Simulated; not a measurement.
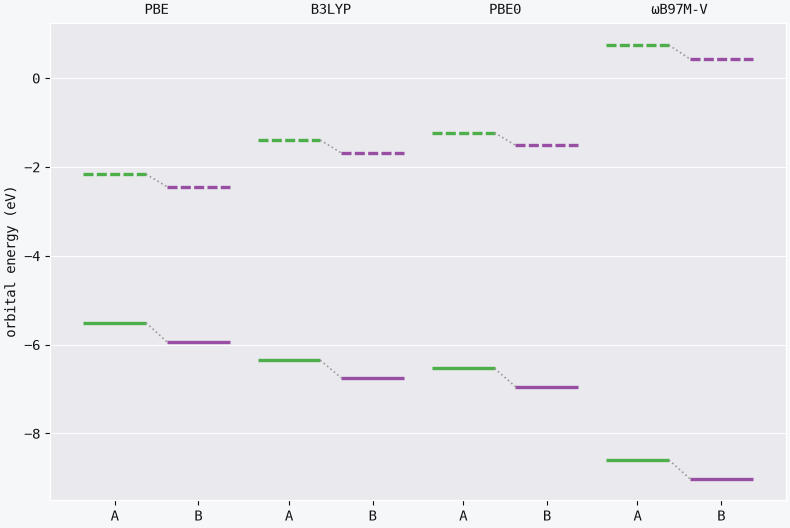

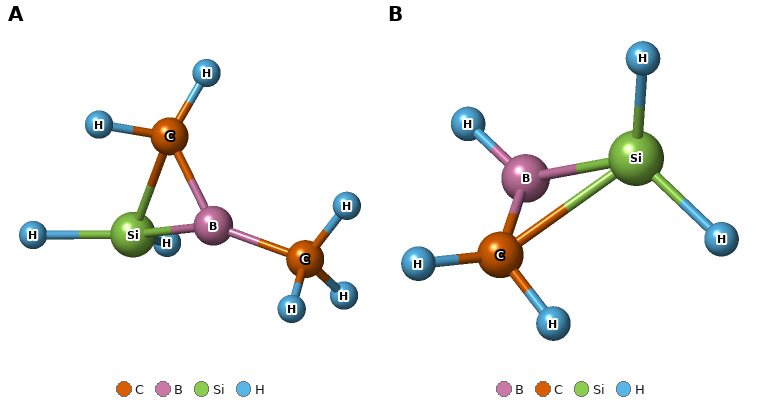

One change: A, C₂H₇BSi (SMILES CB1C[SiH2]1), becomes B, CH₅BSi (SMILES B1C[SiH2]1). CH₃ on B is replaced by H. HOMO (solid) and LUMO (dashed) computed in def2-TZVPP at PBE0-D4/def2-TZVP geometries, both minima by their frequencies, gas phase. Empty levels above zero depend strongly on the basis.

Q: What does the change do to HOMO and LUMO?

A: PBE: the HOMO falls by 0.43 eV, the LUMO falls by 0.28 eV, and the separation goes from 3.35 to 3.49 eV. B3LYP: the HOMO falls by 0.40 eV, the LUMO falls by 0.29 eV, and the separation goes from 4.96 to 5.06 eV. PBE0: the HOMO falls by 0.41 eV, the LUMO falls by 0.28 eV, and the separation goes from 5.31 to 5.43 eV. ωB97M-V: the HOMO falls by 0.42 eV, the LUMO falls by 0.31 eV, and the separation goes from 9.34 to 9.45 eV.

Q: Do the functionals agree on the effect?

A: They agree on the direction for both levels; the HOMO shift lies between −0.43 and −0.40 eV and the LUMO shift between −0.31 and −0.28 eV, while the separations themselves differ by up to 6.0 eV between functionals.
